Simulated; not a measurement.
## Electronic structure of CuMo₄S₈ (slab) in real space

```yaml
crystal:
  lattice:
    - [6.26964, 0.00000, 0.00000]
    - [-3.13482, 5.42967, 0.00000]
    - [0.00000, 0.00000, 20.31897]
  atoms:
    - { symbol: Mo, position: [0.00000, 0.00000, 0.27607] }
    - { symbol: Mo, position: [0.00000, 0.50000, 0.27607] }
    - { symbol: Mo, position: [0.50000, 0.00000, 0.27607] }
    - { symbol: Mo, position: [0.50000, 0.50000, 0.27607] }
    - { symbol: S, position: [0.16667, 0.33333, 0.35528] }
    - { symbol: S, position: [0.16667, 0.83333, 0.35528] }
    - { symbol: S, position: [0.66667, 0.33333, 0.35528] }
    - { symbol: S, position: [0.66667, 0.83333, 0.35528] }
    - { symbol: S, position: [0.33333, 0.16667, 0.19686] }
    - { symbol: S, position: [0.33333, 0.66667, 0.19686] }
    - { symbol: S, position: [0.83333, 0.16667, 0.19686] }
    - { symbol: S, position: [0.83333, 0.66667, 0.19686] }
    - { symbol: Cu, position: [0.16667, 0.58333, 0.46356] }
```

A point of a scan over the structure, not its minimum; not relaxed (largest force 1.4 eV/Å); PAW files of the earlier set (soft_1); the program warned that a starting moment wasn't kept; spin-polarised, but the moments vanished.

Computed with DFT PBE+D3(BJ), scalar-relativistic, plane waves, PAW.

In a PAW calculation such maps are meaningful between the atoms, not at the nuclei.

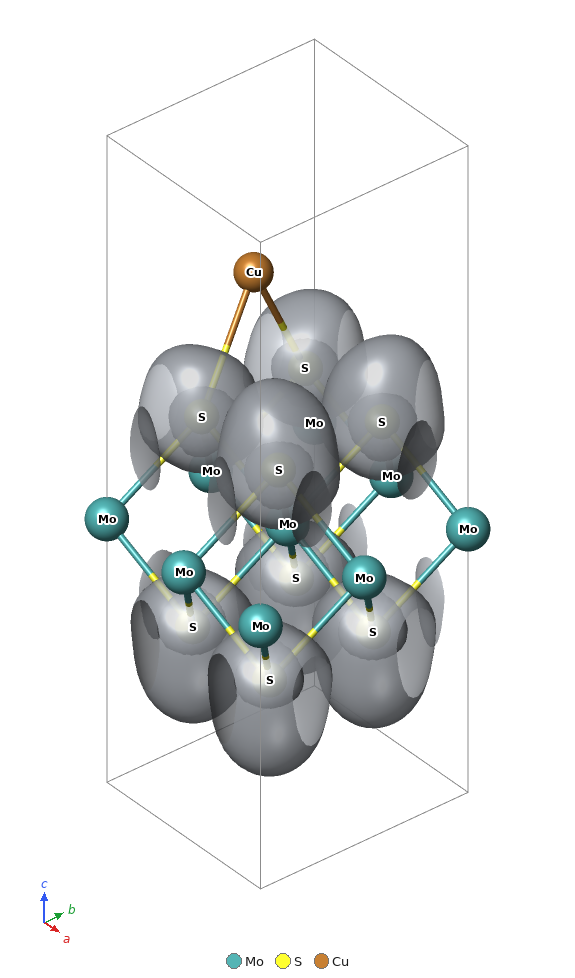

Figure 1. Isosurface of the electron localisation function at 0.7 (grey), seen slightly off an axis. Core shells and regions of very low density are left out. Sticks mark near contacts.

**Describe the localisation domains.**

The surface consists of eight regions wrapped around S (the valence shell of each), counted in one cell of 13 atoms. Counts are for one cell; the picture repeats the cell along the surface. Along the contacts the grid gives the following. Mo–S (2.42 Å): the ELF peaks at about 0.85 in the valence shell of S, 0.8 Å from its nucleus, and is about 0.40 at the midpoint. Cu–S (2.70 Å): the ELF peaks at about 0.90 in the valence shell of S, 0.8 Å from its nucleus, and drops to about 0.15 between the two atoms.

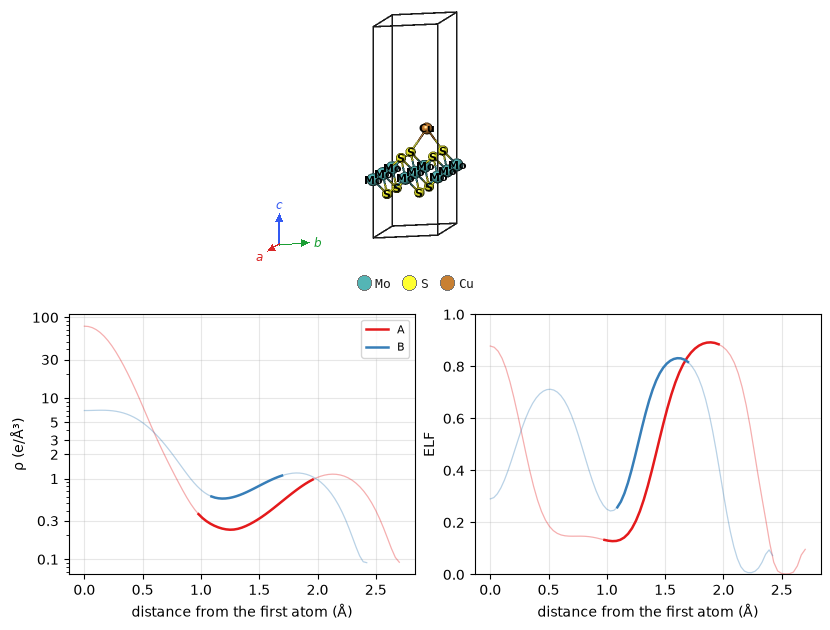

Figure 2. Valence charge density (pseudo) and electron localisation function along straight lines between neighbouring atoms. Thin, pale parts lie inside the atomic spheres. The structure is drawn too.

**Which curve belongs to which contact (Cu–S and Mo–S)? The first atom named is at distance zero.**

Curve A: Cu–S (2.70 Å): the density is about 0.25 e/Å³ at the midpoint; the ELF peaks at about 0.90 in the valence shell of S, 0.8 Å from its nucleus, and drops to about 0.15 between the two atoms. Curve B: Mo–S (2.42 Å): ρ at the midpoint is about 0.57 e/Å³; the ELF peaks at about 0.85 in the valence shell of S, 0.8 Å from its nucleus, and is about 0.40 at the midpoint.

**Metal or insulator at this level of theory?**

It is gapless in this calculation (a metal or semimetal).

Time and hardware: a run of the PBE+D3(BJ) single point behind this (13 atoms in its input) took 6.5 min of wall time on 2 threads of Arm Neoverse N1, with a peak memory of 1.6 GiB. Launch command: `dft run input.yaml --threads 2 --pin off --max-ram 6144MiB --backend cpu --events-out ev --progress --plain --runs-dir out`. The host was shared with other jobs. The program was a development build.
